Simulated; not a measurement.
## Electronic structure of C₃H₉F₃GaN (Ga(NMe3)F3) in real space

The calculation's input:

```
crystal:
  periodic: [false, false, false]
  atoms:
    - {symbol: Ga, position_ang: [0.019649, 0.013800, -1.883630]}
    - {symbol: N, position_ang: [-0.002026, -0.001304, 0.183993]}
    - {symbol: C, position_ang: [0.658180, 1.244889, 0.638241]}
    - {symbol: C, position_ang: [-1.421012, -0.053505, 0.606970]}
    - {symbol: C, position_ang: [0.743224, -1.204966, 0.621050]}
    - {symbol: H, position_ang: [0.678610, 1.300006, 1.748276]}
    - {symbol: H, position_ang: [0.105022, 2.109857, 0.226461]}
    - {symbol: H, position_ang: [1.689893, 1.265340, 0.239643]}
    - {symbol: H, position_ang: [-1.945680, 0.830453, 0.198238]}
    - {symbol: H, position_ang: [-1.884120, -0.964332, 0.183132]}
    - {symbol: H, position_ang: [-1.503416, -0.065413, 1.715430]}
    - {symbol: H, position_ang: [0.249157, -2.100575, 0.199718]}
    - {symbol: H, position_ang: [1.772605, -1.149848, 0.219755]}
    - {symbol: H, position_ang: [0.770482, -1.272561, 1.730249]}
    - {symbol: F, position_ang: [1.771078, 0.072059, -2.190146]}
    - {symbol: F, position_ang: [-0.899616, 1.501890, -2.208168]}
    - {symbol: F, position_ang: [-0.802021, -1.525783, -2.229201]}
basis:
  gaussian: {orbitals: def2-TZVP, initial_orbitals: start.molden}
hamiltonian: {xc: pbe0, dispersion: d4}
scf: {omitted_lower_state_checks: [starts]}
output: {orbitals: {seedname: orbitals}}
```

Launched as:

```sh
dft run in.yaml --threads 4 --pin off --events-out ev --progress --plain --max-ram 4787MiB
```

Geometry: PBE-D4/def2-SVP.

All numbers below come from an electronic-structure code, RKS PBE0-D4/def2-TZVP.

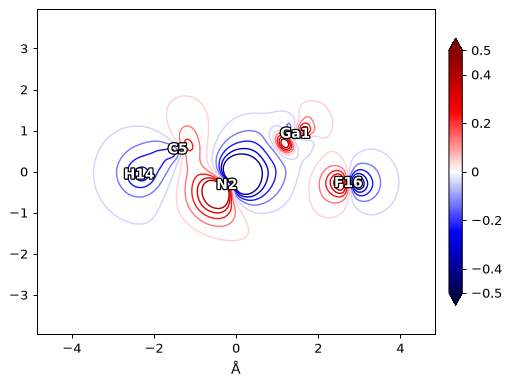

Figure 1. The HOMO on the plane of atoms N2, Ga1 and F16 (values in Å⁻³ᐟ²; the overall sign is arbitrary).

Where does this orbital lie, and at what energy?

By Hirshfeld shares it lies mainly on N2 (about 35 %), Ga1 (about 10 %), C3 (about 5 %), C4 (about 5 %) and C5 (about 5 %). Its energy is −9.20 eV.

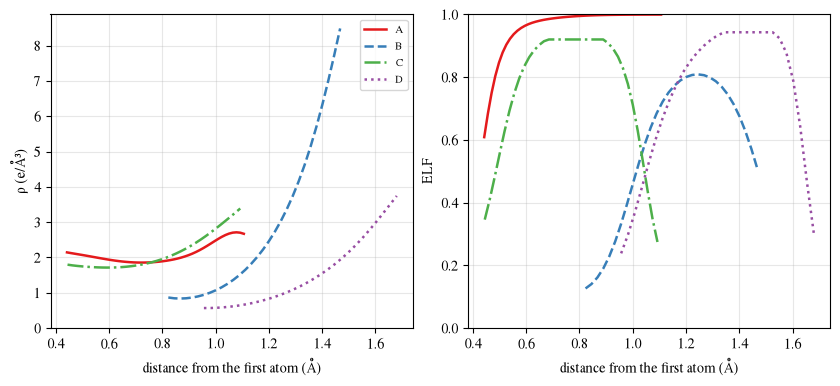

Figure 2. Electron density and ELF along straight lines between neighbouring atoms. The curves leave out the atomic cores.

Which curve belongs to which contact (C–H, C–N, Ga–F and Ga–N)? The first atom named is at distance zero.

Curve A: C–H (1.11 Å): ρ at the midpoint is about 2 e/Å³; the ELF climbs to about 1 towards the hydrogen, as it does in any bond to H; an ordinary covalent bond to hydrogen. Curve B: Ga–F (1.78 Å): ρ is about 0.85 e/Å³ halfway; the ELF peaks at about 0.80 in the valence shell of F, 0.5 Å from its nucleus, and is about 0.20 at the midpoint. Curve C: C–N (1.48 Å): the density is about 1.8 e/Å³ at the midpoint; the ELF peaks at about 0.90 between the atoms: a shared electron pair. Curve D: Ga–N (2.07 Å): ρ at the midpoint is about 0.59 e/Å³; the ELF peaks at about 0.95 in the valence shell of N, 0.7 Å from its nucleus, and is about 0.45 at the midpoint.

The PBE0-D4/def2-TZVP single point behind this (17 atoms in its input) took 25 s on 4 threads of AMD EPYC. The host was shared, so the time is rough. The program was a development build.
